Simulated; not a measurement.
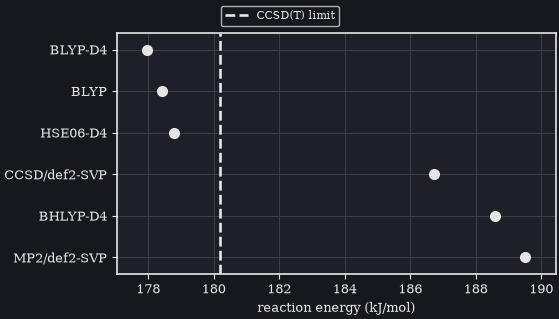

Electronic reaction energy of C₂H₆AlClO (C[CH2][Al]([OH])[Cl]) + CH₄ (C) → C₃H₉AlO (C[CH2][Al]([CH3])[OH]) + HCl (Cl) (SMILES in brackets) at several levels (functionals in def2-TZVPP unless a basis is named), isolated molecules at PBE0-D4 triple-zeta geometries, minima by their frequencies, no zero-point or thermal terms. The line is frozen-core CCSD(T) at the basis limit (MP2 extrapolated from triple and quadruple zeta, plus CCSD(T) less MP2 in a smaller set). No dispersion term is added to BLYP. The distance of CCSD/def2-SVP and MP2/def2-SVP to the limit includes basis error.

Q: What do zero-point energy and temperature add?

A: Zero-point change −11.6 kJ/mol; at 298.15 K and 1 bar the CCSD(T) limit plus thermal terms gives an enthalpy of reaction of 170.1 and a free energy of 165.3 kJ/mol (harmonic PBE0-D4 modes, ideal gas).

Q: Give the values.

A:
```
        level  kJ/mol  less CCSD(T) limit
      BLYP-D4   178.0                −2.2
         BLYP   178.4                −1.8
     HSE06-D4   178.8                −1.4
CCSD/def2-SVP   186.7                 6.5
     BHLYP-D4   188.6                 8.4
 MP2/def2-SVP   189.5                 9.3
CCSD(T) limit   180.2                 0.0
```

Note: one conformer of each flexible molecule.
